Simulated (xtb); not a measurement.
## CH4F2OSSi: frequency calculation (part 1 of 2)

CH4F2OSSi, SMILES CO[Si](F)(F)S, computed with GFN2-xTB (xtb 6.7.1 later snapshot).

The geometry was optimised with GFN2-xTB.

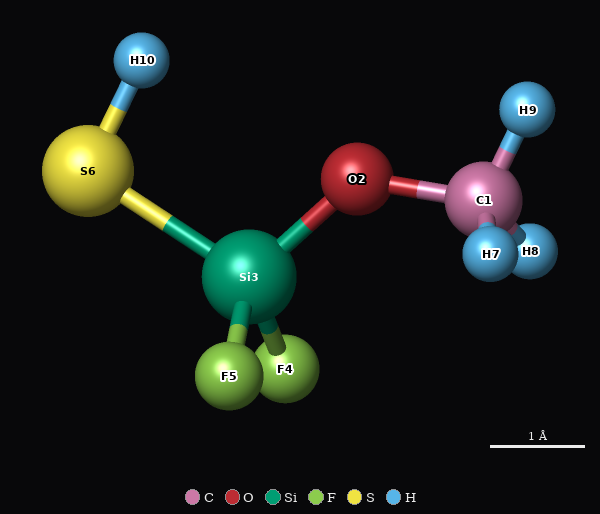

The structure as given in the input (ball-and-stick view, seen at a tilt; atoms are numbered from 1 in the order of the input).

### Input file (start.xyz)
```
10
CH4F2OSSi
C     -0.135803    -1.173650     1.126798
O      0.385720    -0.105084     0.366924
Si    -0.254608     0.666980    -0.873767
F     -0.655428    -0.317955    -2.065038
F     -1.687076     1.287887    -0.540236
S      1.150729     2.123736    -1.449956
H     -1.061631    -0.872192     1.616406
H     -0.331304    -2.033615     0.486561
H      0.611930    -1.431458     1.875169
H      2.060671     1.804351    -0.539961
```

### File input.inp
```
$hess
   sccacc=0.3
$end
```

Launched with:
```bash
xtb start.xyz -I input.inp --uhf 0 --gfn 2 --hess -P 1 > run.log
```

### The program's output
```
* xtb version 6.7.1
   ID    Z sym.   atoms
    1    6 C      1
    2    8 O      2
    3   14 Si     3
    4    9 F      4, 5
    5   16 S      6
    6    1 H      7-10

           -------------------------------------------------
          |                Calculation Setup                |
           -------------------------------------------------

          program call               : xtb start.xyz -I input.inp --uhf 0 --gfn 2 --hess -P 1
          coordinate file            : start.xyz
          omp threads                :                     1

           -------------------------------------------------
          |                 G F N 2 - x T B                 |
           -------------------------------------------------

      * Hamiltonian:
        H0-scaling (s, p, d)           1.850000    2.230000    2.230000
        zeta-weighting                 0.500000
      * Dispersion:
        s8                             2.700000
        a1                             0.520000
        a2                             5.000000
        s9                             5.000000
      * Repulsion:
        kExp                           1.500000    1.000000
        rExp                           1.000000
      * Coulomb:
        alpha                          2.000000
        third order                    shell-resolved
        anisotropic                    true
        a3                             3.000000
        a5                             4.000000
        cn-shift                       1.200000
        cn-exp                         4.000000
        max-rad                        5.000000

          ...................................................
          :                      SETUP                      :
          :.................................................:
          :  # basis functions                  40          :
          :  # atomic orbitals                  38          :
          :  # shells                           18          :
          :  # electrons                        38          :
          :  max. iterations                   250          :
          :  Hamiltonian                  GFN2-xTB          :
          :  restarted?                      false          :
          :  GBSA solvation                  false          :
          :  PC potential                    false          :
          :  electronic temp.          300.0000000     K    :
          :  accuracy                    1.0000000          :
          :  -> integral cutoff          0.2500000E+02      :
          :  -> integral neglect         0.1000000E-07      :
          :  -> SCF convergence          0.1000000E-05 Eh   :
          :  -> wf. convergence          0.1000000E-03 e    :
          :  Broyden damping             0.4000000          :
          :  net charge                          0          :
          :  unpaired electrons                  0          :
          ...................................................

 iter      E             dE          RMSdq      gap      omega  full diag
   1    -22.8974011 -0.228974E+02  0.756E+00    6.26       0.0  T
   2    -22.9777429 -0.803418E-01  0.420E+00    5.51       1.0  T
   3    -22.9782087 -0.465754E-03  0.199E+00    5.57       1.0  T
   4    -22.9855150 -0.730627E-02  0.989E-01    5.22       1.0  T
   5    -22.9906901 -0.517515E-02  0.349E-01    5.39       1.0  T
   6    -22.9908880 -0.197904E-03  0.129E-01    5.38       1.0  T
   7    -22.9909063 -0.182565E-04  0.505E-02    5.38       1.0  T
   8    -22.9909147 -0.839742E-05  0.172E-02    5.38       1.8  T
   9    -22.9909144  0.241519E-06  0.858E-03    5.38       3.7  T
  10    -22.9909148 -0.409531E-06  0.276E-03    5.38      11.5  T
  11    -22.9909148  0.411817E-07  0.235E-03    5.38      13.5  T
  12    -22.9909148 -0.426957E-07  0.212E-04    5.38     148.9  T
  13    -22.9909148  0.623995E-09  0.339E-04    5.38      93.4  T

   *** convergence criteria satisfied after 13 iterations ***

         #    Occupation            Energy/Eh            Energy/eV
      -------------------------------------------------------------
         1        2.0000           -0.9175860             -24.9688
       ...           ...                  ...                  ...
        13        2.0000           -0.5306023             -14.4384
        14        2.0000           -0.5228557             -14.2276
        15        2.0000           -0.5043243             -13.7234
        16        2.0000           -0.4772406             -12.9864
        17        2.0000           -0.4702001             -12.7948
        18        2.0000           -0.4606457             -12.5348
        19        2.0000           -0.4022122             -10.9447 (HOMO)
        20                         -0.2045630              -5.5664 (LUMO)
        21                         -0.1521843              -4.1411
        22                         -0.1517124              -4.1283
        23                         -0.1315589              -3.5799
        24                         -0.0362395              -0.9861
       ...                                ...                  ...
        38                          0.9693038              26.3761
      -------------------------------------------------------------
                  HL-Gap            0.1976492 Eh            5.3783 eV
             Fermi-level           -0.3033876 Eh           -8.2556 eV

 SCC (total)                   0 d,  0 h,  0 min,  0.008 sec
 SCC setup                      ...        0 min,  0.000 sec (  0.892%)
 Dispersion                     ...        0 min,  0.000 sec (  0.513%)
 classical contributions        ...        0 min,  0.000 sec (  0.104%)
 integral evaluation            ...        0 min,  0.001 sec ( 13.158%)
 iterations                     ...        0 min,  0.005 sec ( 60.564%)
 molecular gradient             ...        0 min,  0.002 sec ( 23.660%)
 printout                       ...        0 min,  0.000 sec (  0.930%)

         :::::::::::::::::::::::::::::::::::::::::::::::::::::
         ::                     SUMMARY                     ::
         :::::::::::::::::::::::::::::::::::::::::::::::::::::
         :: total energy             -22.868825409622 Eh    ::
         :: gradient norm              0.000080011751 Eh/a0 ::
         :: HOMO-LUMO gap              5.378308579048 eV    ::
         ::.................................................::
         :: SCC energy               -22.990906035089 Eh    ::
         :: -> isotropic ES            0.064001533874 Eh    ::
         :: -> anisotropic ES         -0.001976168482 Eh    ::
         :: -> anisotropic XC         -0.001682098473 Eh    ::
         :: -> dispersion             -0.006538593913 Eh    ::
         :: repulsion energy           0.122080625468 Eh    ::
         :: add. restraining           0.000000000000 Eh    ::
         :: total charge               0.000000000000 e     ::
         :::::::::::::::::::::::::::::::::::::::::::::::::::::

           -------------------------------------------------
          |                Numerical Hessian                |
           -------------------------------------------------
step length          :   0.00500
SCC accuracy         :   0.30000
Hessian scale factor :   1.00000
frozen atoms in %    :   0.00000    0
RMS gradient         :   0.00008
estimated CPU  time      0.01 min

writing file <hessian>, containing the non-mass-weighted Hessian matrix in atomic units (Eₕ/Bohr²).

 projected vibrational frequencies (cm⁻¹)
eigval :       -0.00    -0.00    -0.00     0.00     0.00     0.00
eigval :       48.48    80.34    85.20   114.01   158.02   179.17
eigval :      259.59   270.52   327.35   555.34   728.56   793.30
eigval :      872.00   895.70  1122.33  1129.79  1170.64  1408.10
eigval :     1466.72  1471.43  2458.37  2990.88  2996.44  3012.98
           -------------------------------------------------
          |                Property Printout                |
           -------------------------------------------------

    * Orbital Energies and Occupations

         #    Occupation            Energy/Eh            Energy/eV
      -------------------------------------------------------------
         1        2.0000           -0.9175838             -24.9687
       ...           ...                  ...                  ...
         7        2.0000           -0.5733549             -15.6018
         8        2.0000           -0.5731381             -15.5959
         9        2.0000           -0.5682072             -15.4617
        10        2.0000           -0.5477557             -14.9052
        11        2.0000           -0.5429606             -14.7747
        12        2.0000           -0.5365962             -14.6015
        13        2.0000           -0.5306013             -14.4384
        14        2.0000           -0.5228547             -14.2276
        15        2.0000           -0.5043252             -13.7234
        16        2.0000           -0.4772408             -12.9864
        17        2.0000           -0.4702004             -12.7948
        18        2.0000           -0.4606454             -12.5348
        19        2.0000           -0.4022132             -10.9448 (HOMO)
        20                         -0.2045621              -5.5664 (LUMO)
        21                         -0.1521803              -4.1410
        22                         -0.1517093              -4.1282
        23                         -0.1315578              -3.5799
        24                         -0.0362381              -0.9861
        25                         -0.0211997              -0.5769
        26                         -0.0046740              -0.1272
        27                          0.0061002               0.1660
        28                          0.0315481               0.8585
        29                          0.0725076               1.9730
        30                          0.1080041               2.9389
       ...                                ...                  ...
        38                          0.9693076              26.3762
      -------------------------------------------------------------
                  HL-Gap            0.1976511 Eh            5.3784 eV
             Fermi-level           -0.3033877 Eh           -8.2556 eV

     #   Z          covCN         q      C6AA      α(0)
     1   6          3.685     0.032    20.239     6.441
     2   8          1.620    -0.333    19.618     5.978
     3  14          3.120     0.701   146.945    26.020
     4   9          0.705    -0.238    11.647     4.030
     5   9          0.705    -0.238    11.643     4.029
     6  16          1.802    -0.286   153.420    20.848
     7   1          0.925     0.055     2.261     2.352
     8   1          0.925     0.054     2.265     2.353
     9   1          0.925     0.068     2.105     2.269
    10   1          0.923     0.185     1.177     1.697

 Mol. C6AA /au·bohr⁶  :       2025.528262
 Mol. C8AA /au·bohr⁸  :      76245.952200
 Mol. α(0) /au        :         76.016355

Wiberg/Mayer (AO) data.
largest (>0.10) Wiberg bond orders for each atom
```

The xtb run behind this (10 atoms in its input) took 0.34 s of wall time on one thread of Arm Neoverse V1. The host was shared with other jobs.
